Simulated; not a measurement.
# Simulated STM of Pt(110)-(2x1)-Sb surface alloy

What would an STM show on Pt(110)-(2x1)-Sb surface alloy at several biases?

Main program and level: unnamed code; plane-wave DFT, PBEsol, built-in PAW, in the first sound run; inputs show where later runs differ.

### 1. The starting structure

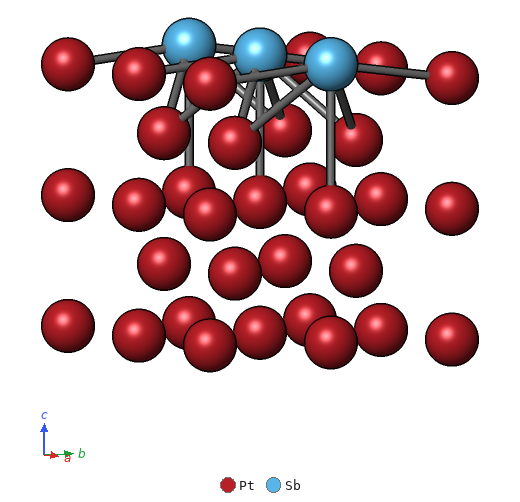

Start, viewed from the side, with the c axis up; platinum red, antimony blue. 2×1×1 cells are drawn. Some periodic images of atoms are drawn too.

The cell holds 10 atoms: 9 Pt and 1 Sb. Its edges and angles: a = 3.920 Å, b = 5.544 Å, c = 22.892 Å, α = 90.0°, β = 90.0°, γ = 90.0°. Vacuum lies along c.

Coordinates:

```cif
data_structure
_symmetry_space_group_name_H-M 'P 1'
_symmetry_Int_Tables_number 1
_cell_length_a 3.9200
_cell_length_b 5.5437
_cell_length_c 22.8917
_cell_angle_alpha 90.000
_cell_angle_beta 90.000
_cell_angle_gamma 90.000
_cell_volume 497.47
loop_
_atom_site_label
_atom_site_type_symbol
_atom_site_fract_x
_atom_site_fract_y
_atom_site_fract_z
_atom_site_occupancy
Pt1 Pt 0.00000 0.00000 0.37131 1
Pt2 Pt 0.00000 0.50000 0.37131 1
Pt3 Pt 0.50000 0.25000 0.43186 1
Pt4 Pt 0.50000 0.75000 0.43186 1
Pt5 Pt 0.00000 0.00000 0.49240 1
Pt6 Pt 0.00000 0.50000 0.49240 1
Pt7 Pt 0.50000 0.25000 0.55294 1
Pt8 Pt 0.50000 0.75000 0.55294 1
Pt9 Pt 0.00000 0.00000 0.61348 1
Sb10 Sb 0.00000 0.50000 0.62869 1
```

### 2. Relaxing the slab

The structure is relaxed first, because levels and dipoles at a surface follow the positions of the outer atoms.

input.yaml reads:

```yaml
crystal:
  lattice:
    - [3.92, 0.0, 0.0]
    - [0.0, 5.5437171645, 0.0]
    - [0.0, 0.0, 22.8917171645]
  atoms:
    - { symbol: Pt, position: [0.0, 0.0, 0.3713133418] }
    - { symbol: Pt, position: [0.0, 0.5, 0.3713133418] }
    - { symbol: Pt, position: [0.5, 0.25, 0.4318561696] }
    - { symbol: Pt, position: [0.5, 0.75, 0.4318561696] }
    - { symbol: Pt, position: [0.0, 0.0, 0.4923989975] }
    - { symbol: Pt, position: [0.0, 0.5, 0.4923989975] }
    - { symbol: Pt, position: [0.5, 0.25, 0.5529418253] }
    - { symbol: Pt, position: [0.5, 0.75, 0.5529418253] }
    - { symbol: Pt, position: [0.0, 0.0, 0.6134846531] }
    - { symbol: Sb, position: [0.0, 0.5, 0.6286866582] }
kpoints:
  mp_grid: { grid: [7, 5, 1] }
hamiltonian:
  xc: pbesol
scf:
  occupations: { method: fermi_dirac, width: 0.1 }
  convergence: { dr2_threshold: 1.0e-08 }
efield:
  axis: 3
  dipole_correction: true
  ramp_position: 0.97
  ramp_width: 0.06
relax:
  f_tol: 0.015
  max_steps: 90
  constraints: [{ sites: [0, 1, 2, 3] }]
output:
  write_potential: true
  write_density: true
  volumetric_format: npy
```

Run with:

```
$ dft run input.yaml --threads 4 --pin off --max-ram 6144MiB --backend cpu --events-out ev --progress --plain --runs-dir out
```

Numbers of over 12 decimals in the logs are rounded to 6 here.

Output:

```text
Engine: dft, x86_64-unknown-linux-gnu
Pseudopotentials: kind: paw
Pseudopotential: Pt, paw, valence charge 18, recommended cutoff 420 eV (normal), Pt.paw
Pseudopotential: Sb, paw, valence charge 15, recommended cutoff 420 eV (normal), Sb.paw
Functional definition: PBEsol
  exchange = pbesol_x
  correlation = pbesol_c
Crystal: 10 atoms, lattice volume = 497.468 Å³
Basis set: ecut = 420 eV, 9783 PW (Γ), exchange–correlation on 54×80×320 points (8 copies of the dense FFT grid, shifted against one another)
Bands: 107, of which v1, the nominal top of the filled ones, is band 89 counted from 1 (88 counted from 0)
Symmetry: 4 space group operations
Space group: Pmm2 (ITA 25), of the structure as read, at distance tolerance 7.9e-5 Å
k-points: 12 of 35
Non-local potential: Pt, projectors of the file, l = 0: 3, l = 1: 2, l = 2: 2, l = 3: 1
Non-local potential: Sb, projectors of the file, l = 0: 2, l = 1: 2, l = 2: 2, l = 3: 2
PAW form: soft (Blöchl's): semilocal exchange-correlation on the pseudo side does not see the compensation charge
PAW frozen core: Pt, regenerated for the run's functional, and the local potential with it (the file was generated under x = pbe(κ = 0.804, μ = 0.219515), c = pbe(β = 0.066725))
PAW frozen core: Sb, regenerated for the run's functional, and the local potential with it (the file was generated under x = pbe(κ = 0.804, μ = 0.219515), c = pbe(β = 0.066725))
PAW one-centre angular grid: Pt, 590 points (default); XC on 64 Gauss nodes
PAW one-centre angular grid: Sb, 590 points (default); XC on 64 Gauss nodes
Initial density: superposition of atomic densities (neutral atoms: chi_scale 0, normalization atom), corrected by the library's trained network
Initial wavefunctions: pseudopotential atomic-orbital guess
Functional: x = pbesol(κ = 0.804, μ = 0.123457), c = pbesol(β = 0.046)
SCF iter   1: F=—  HF=-117858.482512 eV  |F-HF|=—  |Δ(HF+E_count)|=         —  Δρ=9.34e-3  dr2=4.27e0  ethr=1.77e-3  p=0.062 e·Å  D=2.26e-2 V/Å  ΔV_dip=-0.52 eV  dr2_dipole=1.34e0  V_vac-E_F(+/−)=4.53/5.05 eV  ⟨swp⟩=7.8  Hψ=5575  notcnv=0  defer=23
efield: sawtooth ramp at fractional position 0.9700 (set: `efield.ramp_position`, or a place that a band, a saddle search or an elastic batch's reference lends), width 0.0600; the density the first Hamiltonian is built on has a dipole p = 0.062 e·Å; the dipole correction subtracts the counter field D = 2.26e-2 V/Å, which shifts the + side's vacuum level by -0.52 eV against the − side's; the planar-averaged density in the ramp window peaks in size at 4.8e-6 e/Å³
preconditioner: auto → LDOS  [metal: Δε(μ)=0.019 eV  Ē_g=7.001 eV  σ=0.100 eV  W_gap=0.05  n_scr=110 (ndim 8)  ℏωp=16.2 eV  f_vac=0.610  D(μ)=13.54/eV (n_scr^D=92)  β→1.0]
SCF iter   2: F=—  HF=-117858.393554 eV  |F-HF|=—  |Δ(HF+E_count)|=   8.90e-2  Δρ=3.74e-3  dr2=8.89e-2  ethr=1.77e-3  p=0.119 e·Å  D=4.31e-2 V/Å  ΔV_dip=-0.99 eV  dr2_dipole=6.53e-4  V_vac-E_F(+/−)=4.45/5.44 eV  ⟨swp⟩=2.0  Hψ=1587  notcnv=0  defer=60
SCF iter   3: F=—  HF=-117858.392676 eV  |F-HF|=—  |Δ(HF+E_count)|=   8.78e-4  Δρ=1.86e-3  dr2=4.43e-2  ethr=5.02e-5  p=0.105 e·Å  D=3.83e-2 V/Å  ΔV_dip=-0.88 eV  dr2_dipole=9.91e-3  V_vac-E_F(+/−)=4.44/5.31 eV  ⟨swp⟩=2.1  Hψ=2077  notcnv=0  defer=61
SCF iter   4: F=—  HF=-117858.388214 eV  |F-HF|=—  |Δ(HF+E_count)|=   4.46e-3  Δρ=4.48e-4  dr2=1.50e-3  ethr=2.50e-5  p=0.115 e·Å  D=4.17e-2 V/Å  ΔV_dip=-0.95 eV  dr2_dipole=2.06e-5  V_vac-E_F(+/−)=4.44/5.39 eV  ⟨swp⟩=2.0  Hψ=1774  notcnv=0  defer=61
SCF iter   5: F=—  HF=-117858.388235 eV  |F-HF|=—  |Δ(HF+E_count)|=   2.07e-5  Δρ=1.44e-4  dr2=4.11e-4  ethr=8.45e-7  p=0.114 e·Å  D=4.14e-2 V/Å  ΔV_dip=-0.95 eV  dr2_dipole=1.94e-6  V_vac-E_F(+/−)=4.44/5.38 eV  ⟨swp⟩=2.4  Hψ=1819  notcnv=0  defer=61
SCF iter   6: F=—  HF=-117858.388236 eV  |F-HF|=—  |Δ(HF+E_count)|=   5.09e-7  Δρ=7.48e-5  dr2=4.96e-5  ethr=2.32e-7  p=0.114 e·Å  D=4.15e-2 V/Å  ΔV_dip=-0.95 eV  dr2_dipole=3.59e-7  V_vac-E_F(+/−)=4.44/5.39 eV  ⟨swp⟩=2.2  Hψ=1669  notcnv=0  defer=61
SCF iter   7: F=—  HF=-117858.388226 eV  |F-HF|=—  |Δ(HF+E_count)|=   9.73e-6  Δρ=2.47e-5  dr2=6.77e-6  ethr=2.80e-8  p=0.114 e·Å  D=4.16e-2 V/Å  ΔV_dip=-0.95 eV  dr2_dipole=4.07e-7  V_vac-E_F(+/−)=4.44/5.39 eV  ⟨swp⟩=2.2  Hψ=1766  notcnv=0  defer=61
SCF iter   8: F=—  HF=-117858.387484 eV  |F-HF|=—  |Δ(HF+E_count)|=   7.42e-4  Δρ=1.01e-5  dr2=8.80e-7  ethr=3.82e-9  p=0.114 e·Å  D=4.16e-2 V/Å  ΔV_dip=-0.95 eV  dr2_dipole=2.23e-11  V_vac-E_F(+/−)=4.44/5.39 eV  ⟨swp⟩=2.0  Hψ=1815  notcnv=0  defer=60
SCF iter   9: F=—  HF=-117858.387486 eV  |F-HF|=—  |Δ(HF+E_count)|=   1.80e-6  Δρ=4.01e-6  dr2=1.74e-7  ethr=4.97e-10  p=0.114 e·Å  D=4.16e-2 V/Å  ΔV_dip=-0.95 eV  dr2_dipole=1.74e-11  V_vac-E_F(+/−)=4.44/5.39 eV  ⟨swp⟩=2.0  Hψ=1792  notcnv=0  defer=60
SCF iter  10: F=—  HF=-117858.387486 eV  |F-HF|=—  |Δ(HF+E_count)|=   1.46e-7  Δρ=1.77e-6  dr2=4.02e-8  ethr=9.85e-11  p=0.114 e·Å  D=4.16e-2 V/Å  ΔV_dip=-0.95 eV  dr2_dipole=1.60e-9  V_vac-E_F(+/−)=4.44/5.39 eV  ⟨swp⟩=2.0  Hψ=1769  notcnv=0  defer=60
SCF iter  11: F=-117858.387486 eV  HF=-117858.387486 eV  |F-HF|=4.73e-8  |Δ(HF+E_count)|=   4.16e-8  Δρ=7.63e-7  dr2=5.51e-9  ethr=5.65e-12  p=0.114 e·Å  D=4.16e-2 V/Å  ΔV_dip=-0.95 eV  dr2_dipole=4.96e-11  V_vac-E_F(+/−)=4.44/5.39 eV  ⟨swp⟩=9.3  Hψ=8385  notcnv=0
SCF 1 converged in 11 iterations: F = -117858.387486 eV  dr2 = 5.51e-9
  greatest PAW one-centre occupation: 1.000 electrons in one spin orbital (limit 2), on the Pt atom at site 4 (counted from 0), in its partial waves of l = 0
relax step   1: F+E_penalty+E_count = -117858.38748637 eV  Δ(F+E_penalty+E_count) = +0.000e0 eV  max|allowed force component| = 1.560e0 eV/Å  Δτ_max = 0.0000 Å  (11 SCF iters, accepted)
Initial density: handed on by an earlier stage of this run
Initial wavefunctions: those handed on with the density
iter 1 solved again at ethr=1.12e-4 eV; its pass at ethr=3.10e-3 eV (dr2=1.97e-1 eV) is discarded
SCF iter   1: F=—  HF=-117858.860649 eV  |F-HF|=—  |Δ(HF+E_count)|=         —  Δρ=6.85e-3  dr2=1.75e-1  ethr=1.12e-4  p=0.114 e·Å  D=4.16e-2 V/Å  ΔV_dip=-0.95 eV  dr2_dipole=3.72e-3  V_vac-E_F(+/−)=4.45/5.40 eV  ⟨swp⟩=1.9  Hψ=5057  notcnv=0  defer=53
[...]
SCF iter   9: F=—  HF=-117858.864472 eV  |F-HF|=—  |Δ(HF+E_count)|=   4.03e-7  Δρ=3.99e-6  dr2=1.33e-7  ethr=7.91e-10  p=0.099 e·Å  D=3.59e-2 V/Å  ΔV_dip=-0.82 eV  dr2_dipole=3.45e-11  V_vac-E_F(+/−)=4.53/5.35 eV  ⟨swp⟩=2.0  Hψ=1702  notcnv=0  defer=68
SCF iter  10: F=—  HF=-117858.864472 eV  |F-HF|=—  |Δ(HF+E_count)|=   2.07e-7  Δρ=1.37e-6  dr2=1.62e-8  ethr=7.51e-11  p=0.099 e·Å  D=3.59e-2 V/Å  ΔV_dip=-0.82 eV  dr2_dipole=8.27e-11  V_vac-E_F(+/−)=4.53/5.35 eV  ⟨swp⟩=2.0  Hψ=1782  notcnv=0  defer=68
SCF iter  11: F=-117858.864472 eV  HF=-117858.864472 eV  |F-HF|=8.48e-9  |Δ(HF+E_count)|=   3.54e-8  Δρ=5.28e-7  dr2=3.14e-9  ethr=5.65e-12  p=0.099 e·Å  D=3.59e-2 V/Å  ΔV_dip=-0.82 eV  dr2_dipole=1.98e-10  V_vac-E_F(+/−)=4.53/5.35 eV  ⟨swp⟩=9.2  Hψ=8414  notcnv=0
SCF 3 converged in 11 iterations: F = -117858.864472 eV  dr2 = 3.14e-9
relax step   3: F+E_penalty+E_count = -117858.86447178 eV  Δ(F+E_penalty+E_count) = -2.719e-2 eV  max|allowed force component| = 2.372e-1 eV/Å  Δτ_max = 0.1462 Å  (11 SCF iters, accepted)
[...]
relax step   4: F+E_penalty+E_count = -117858.87106099 eV  Δ(F+E_penalty+E_count) = -6.589e-3 eV  max|allowed force component| = 1.937e-2 eV/Å  Δτ_max = 0.0475 Å  (10 SCF iters, accepted)
SCF iter   1: F=—  HF=-117858.871894 eV  |F-HF|=—  |Δ(HF+E_count)|=         —  Δρ=1.43e-4  dr2=9.74e-5  ethr=2.12e-7  p=0.100 e·Å  D=3.64e-2 V/Å  ΔV_dip=-0.83 eV  dr2_dipole=2.31e-5  V_vac-E_F(+/−)=4.53/5.36 eV  ⟨swp⟩=3.2  Hψ=2795  notcnv=0  defer=67
efield: sawtooth ramp at fractional position 0.9700 (set: `efield.ramp_position`, or a place that a band, a saddle search or an elastic batch's reference lends), width 0.0600; the density the first Hamiltonian is built on has a dipole p = 0.100 e·Å; the dipole correction subtracts the counter field D = 3.64e-2 V/Å, which shifts the + side's vacuum level by -0.83 eV against the − side's; the planar-averaged density in the ramp window peaks in size at 2.1e-6 e/Å³
preconditioner: auto → LDOS  [metal: Δε(μ)=0.016 eV  Ē_g=7.238 eV  σ=0.100 eV  W_gap=0.04  n_scr=110 (ndim 8)  ℏωp=16.2 eV  f_vac=0.620  D(μ)=14.18/eV (n_scr^D=106)  β→1.0]
SCF iter   2: F=—  HF=-117858.871893 eV  |F-HF|=—  |Δ(HF+E_count)|=   1.01e-6  Δρ=4.80e-5  dr2=3.16e-5  ethr=5.50e-8  p=0.100 e·Å  D=3.65e-2 V/Å  ΔV_dip=-0.84 eV  dr2_dipole=5.20e-6  V_vac-E_F(+/−)=4.53/5.36 eV  ⟨swp⟩=2.0  Hψ=2334  notcnv=0  defer=67
SCF iter   3: F=—  HF=-117858.871865 eV  |F-HF|=—  |Δ(HF+E_count)|=   2.75e-5  Δρ=2.88e-5  dr2=1.05e-5  ethr=1.79e-8  p=0.100 e·Å  D=3.65e-2 V/Å  ΔV_dip=-0.84 eV  dr2_dipole=5.57e-9  V_vac-E_F(+/−)=4.52/5.36 eV  ⟨swp⟩=2.2  Hψ=2147  notcnv=0  defer=67
SCF iter   4: F=—  HF=-117858.871126 eV  |F-HF|=—  |Δ(HF+E_count)|=   7.39e-4  Δρ=1.09e-5  dr2=9.29e-7  ethr=5.95e-9  p=0.100 e·Å  D=3.65e-2 V/Å  ΔV_dip=-0.84 eV  dr2_dipole=1.04e-8  V_vac-E_F(+/−)=4.53/5.36 eV  ⟨swp⟩=2.0  Hψ=1804  notcnv=0  defer=67
SCF iter   5: F=—  HF=-117858.871126 eV  |F-HF|=—  |Δ(HF+E_count)|=   1.64e-9  Δρ=3.67e-6  dr2=2.60e-7  ethr=5.25e-10  p=0.100 e·Å  D=3.65e-2 V/Å  ΔV_dip=-0.84 eV  dr2_dipole=2.44e-8  V_vac-E_F(+/−)=4.53/5.36 eV  ⟨swp⟩=2.0  Hψ=2052  notcnv=0  defer=67
SCF iter   6: F=—  HF=-117858.871126 eV  |F-HF|=—  |Δ(HF+E_count)|=   5.63e-8  Δρ=1.29e-6  dr2=2.15e-8  ethr=1.47e-10  p=0.100 e·Å  D=3.65e-2 V/Å  ΔV_dip=-0.84 eV  dr2_dipole=1.39e-10  V_vac-E_F(+/−)=4.53/5.36 eV  ⟨swp⟩=2.1  Hψ=1767  notcnv=0  defer=67
SCF iter   7: F=-117858.871126 eV  HF=-117858.871126 eV  |F-HF|=9.34e-9  |Δ(HF+E_count)|=   2.07e-8  Δρ=4.46e-7  dr2=2.71e-9  ethr=5.65e-12  p=0.100 e·Å  D=3.65e-2 V/Å  ΔV_dip=-0.84 eV  dr2_dipole=9.41e-12  V_vac-E_F(+/−)=4.53/5.36 eV  ⟨swp⟩=9.8  Hψ=8628  notcnv=0
SCF 5 converged in 7 iterations: F = -117858.871126 eV  dr2 = 2.71e-9
relax step   5: F+E_penalty+E_count = -117858.87112621 eV  Δ(F+E_penalty+E_count) = -6.522e-5 eV  max|allowed force component| = 2.356e-3 eV/Å  Δτ_max = 0.0028 Å  (7 SCF iters, accepted)
NSCF: frozen V_eff on 12 k-points
the band table was solved once a step of the walk had ended and its energy, with any forces and stress, was formed, with the checks that follow a solve (7048 applications of the Hamiltonian). They found nothing against the state; the energy, forces and stress were not computed again (output.eigenvalues in the input reference)
WARN: The output density's exchange-correlation potential varies sharply where the density is thin. Do not read a vacuum level from v_tot or v_xc, or from such a field of the output density. On a cell that repeats whose density bears no net charge and no dipole along the vacuum's axis use v_es (v_loc + v_h of the components); under efield.dipole_correction with no amplitude use v_es + v_field, which holds any externa [...]
SCF converged after 7 iterations
Free energy (F): -117858.871126 eV
Harris-Foulkes:  -117858.871126 eV  (|F-HF|=9.34e-9)
Internal energy: -117858.421257 eV  (E = F + TS)
E sigma→0 (E₀):  -117858.646192 eV
Entropy (-TS):   -0.449869 eV (-44.987 meV/atom)
Fermi energy:    3.581585 eV
Dipole field:    D = 0.036530 V/Å  (p = 0.100428 e·Å, saw-weighted, corrected)
Work function:   Φ+ = 4.5250 eV   Φ− = 5.3613 eV
Levels:          The Fermi level and band energies are counted from a zero that moves with the ramp; work functions are not
--- Per-component energies (eV) ---
  E_band       = -4581.124547
  E_kinetic    = 5945.821330
  E_local      = -259452.198487  (includes V_loc(G=0)·N_el)
  E_nonlocal   = 2197.518084
  E_hartree    = 126327.227333
  E_xc         = -2473.632690
  E_vxc        = -2808.935627  (∫ρ·V_xc dr)
  E_paw        = -88350.448263  (= ΣΔE_a)
  E_vpaw       = -3119.184019  (= ΣTr[D̂ρ^β])
  E_aug_tail   = 0.001720  (compensation charges beyond the density's cutoff)
  E_efield     = 0.001834  (sawtooth field / dipole correction)
  E_vefield    = 1.390363  (∫n·V_field dr)
  E_ewald      = 97944.373194
  E_core_change = 2.914688  (= ΣΔE_core)
  E_smearing   = -0.449869  (= −TS)
  E_closure    = -0.000000  (closes the sum)
  Σ components = -117858.871126   (vs F -117858.871126, Δ=0.00e0)
--- Forces (eV/Å), atoms counted from 1 ---
  atom   1  Pt     0.00000000    -0.00000000     0.93548507
  atom   2  Pt    -0.00000000     0.00000000     0.99330141
  atom   3  Pt    -0.00000000     0.22802125    -0.96492499
  atom   4  Pt     0.00000000    -0.22802125    -0.96492499
  atom   5  Pt     0.00000000    -0.00000000    -0.00127200
  atom   6  Pt    -0.00000000     0.00000000    -0.00011928
  atom   7  Pt    -0.00000000    -0.00059435     0.00235587
  atom   8  Pt     0.00000000     0.00059435     0.00235587
  atom   9  Pt     0.00000000    -0.00000000    -0.00140225
  atom  10  Sb     0.00000000    -0.00000000    -0.00085966
  max |Σ_I F_I| component: 4.94e-6 eV/Å
--- Band table (eV; the first three rows and the last of 12) ---
  k-point 0: bands = [... 85 lower, 3.3414, 3.5413, 3.8874, 4.0183, 4.0425, 4.1076, 4.3222, 5.1920, ... 14 higher]
  k-point 1: bands = [... 85 lower, 3.3448, 3.4077, 3.4896, 3.6709, 3.9645, 3.9650, 4.1366, 4.4509, ... 14 higher]
  k-point 2: bands = [... 85 lower, 3.0306, 3.1961, 3.2266, 3.5842, 3.7634, 3.8219, 3.9836, 4.7113, ... 14 higher]
  k-point 11: bands = [... 85 lower, 2.9198, 2.9766, 3.3475, 3.4387, 3.6795, 4.3044, 4.4387, 4.7332, ... 14 higher]
--- Relaxed structure (5 steps of the walk, 5 accepted, 0 SCFs on fresh bases) ---
  F+E_penalty+E_count = -117858.87112621 eV   max|allowed force component| = 2.356e-3 eV/Å
  atoms:
    - { symbol: Pt, position: [0.0, 0.0, 0.371313] }
    - { symbol: Pt, position: [0.0, 0.500000, 0.371313] }
    - { symbol: Pt, position: [0.5, 0.250000, 0.431856] }
    - { symbol: Pt, position: [0.5, 0.75, 0.431856] }
    - { symbol: Pt, position: [0, 0, 0.489738] }
    - { symbol: Pt, position: [0, 0.500000, 0.493400] }
    - { symbol: Pt, position: [0.5, 0.251392, 0.557188] }
    - { symbol: Pt, position: [0.5, 0.748608, 0.557188] }
    - { symbol: Pt, position: [0, 0, 0.607456] }
    - { symbol: Sb, position: [0, 0.500000, 0.615880] }
```

Run time: 44 s. Hardware: 4 threads of Intel Xeon 6975P-C (Granite Rapids), shared host; peak memory 1.5 GiB; 2.8 min of CPU time.

Step by step:

| step | energy less that of the first step (eV) | largest force component (eV/Å) |
| --- | --- | --- |
| 1 | 0.0000 | 1.5602 |
| 2 | -0.4498 | 0.4371 |
| 3 | -0.4770 | 0.2372 |
| 4 | -0.4836 | 0.0194 |
| 5 | -0.4836 | 0.0024 |

Forces are held to the 4 operations that the run works with; a distortion that breaks them can't arise in this run.

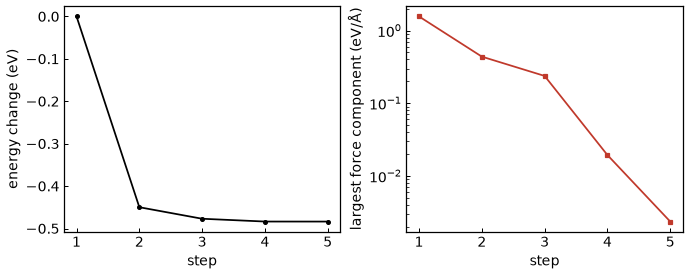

Energy and largest force along the relaxation.

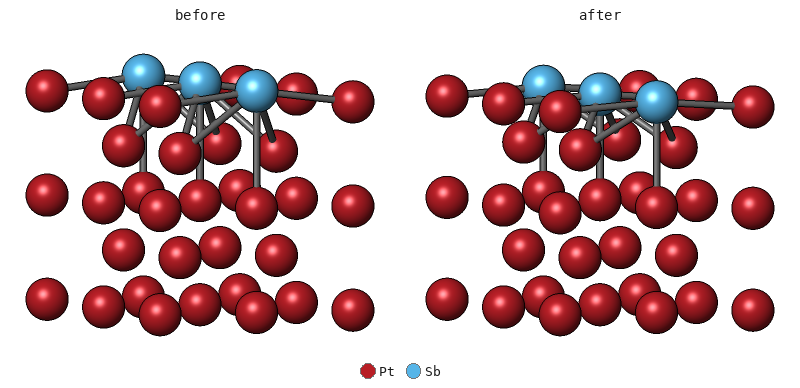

Before and after, at one scale.

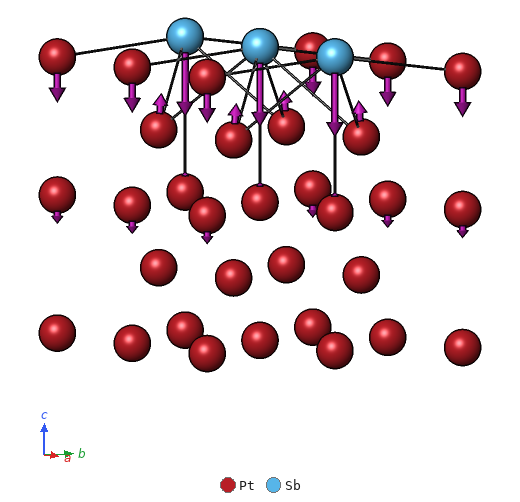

Displacements in the relaxation, exaggerated; the longest in the cell stands for 0.29 Å. 2×1×1 cells are drawn. Some periodic images of atoms are drawn too.

The atoms that moved most (Å):

| atom | dx | dy | dz | length |
| --- | --- | --- | --- | --- |
| Sb10 | 0.000 | 0.000 | -0.293 | 0.293 |
| Pt9 | 0.000 | 0.000 | -0.138 | 0.138 |
| Pt8 | 0.000 | -0.008 | 0.097 | 0.098 |
| Pt7 | 0.000 | 0.008 | 0.097 | 0.098 |
| Pt5 | 0.000 | 0.000 | -0.061 | 0.061 |
| Pt6 | 0.000 | 0.000 | 0.023 | 0.023 |

This step gave:

- energy at zero smearing: -117858.6462 eV
- work function, upper face: 4.525 eV
- work function, lower face: 5.361 eV
- dipole along the normal: 0.1004 e·Å
- step between the vacuum levels: -0.8362 eV

The relaxation took 5 steps and lowered the energy by 0.48 eV; the largest force on the free atoms ends at 0.0024 eV/Å.

The work function of the upper face is 4.53 eV.

(Part 1 of 3 ends here.)

[Logs are printed without paths, hosts, clocks, repeated set-up lines and the standing remarks that a program may print on its own settings, such as how far it seeks lower states.]

[Hosts, paths, dates, database ids (printed as entryN), source tags and the programs' standing remarks are cut or masked in the printed files.]
